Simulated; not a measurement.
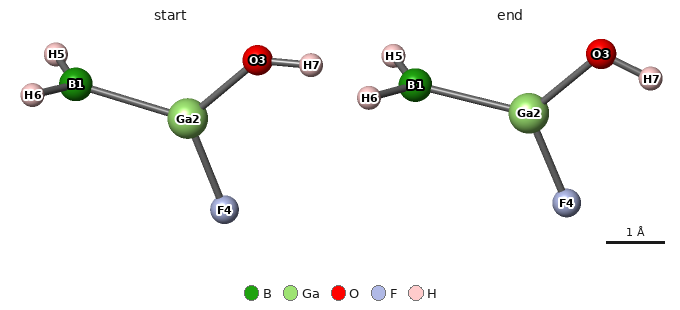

The structure of GaBH3OF before (left) and after (right) a relaxation, at one scale.

A ball-and-stick model, seen at a tilt.

The run was meant to prepare an end point of a later path (torsion) calculation, from a guessed geometry; whether the relaxed structure still is that end point isn't judged here.

Theory: RKS r2SCAN-D4/def2-SVP. Settings: no spin polarisation; force threshold 0.015 eV/Å; at most 40 steps.

What changed between the two?

H7 moves most after the best rigid fit: 0.25 Å. By element the largest moves are H 0.25 Å, O 0.14 Å, F 0.14 Å, Ga 0.10 Å, B 0.02 Å. Some distances before and after: Ga2–O3 1.735 → 1.780 Å, B1–H5 1.164 → 1.205 Å, Ga2–F4 1.786 → 1.767 Å, O3–H7 0.955 → 0.967 Å. Among the angles between lasting bonds that change: Ga2–O3–H7 135.3° → 112.8°, B1–Ga2–O3 122.7° → 126.5°, B1–Ga2–F4 125.1° → 122.7°. Over 7 geometry steps the energy falls by 15.3 kJ/mol. The largest force component goes from 1 to 0.0099 eV/Å.

Time and hardware: the r2SCAN-D4/def2-SVP relaxation behind this (7 atoms in its input) took 39 s on 2 threads of Arm Neoverse N1, with a peak memory of 0.16 GiB. The host was shared, and the program was a development build.
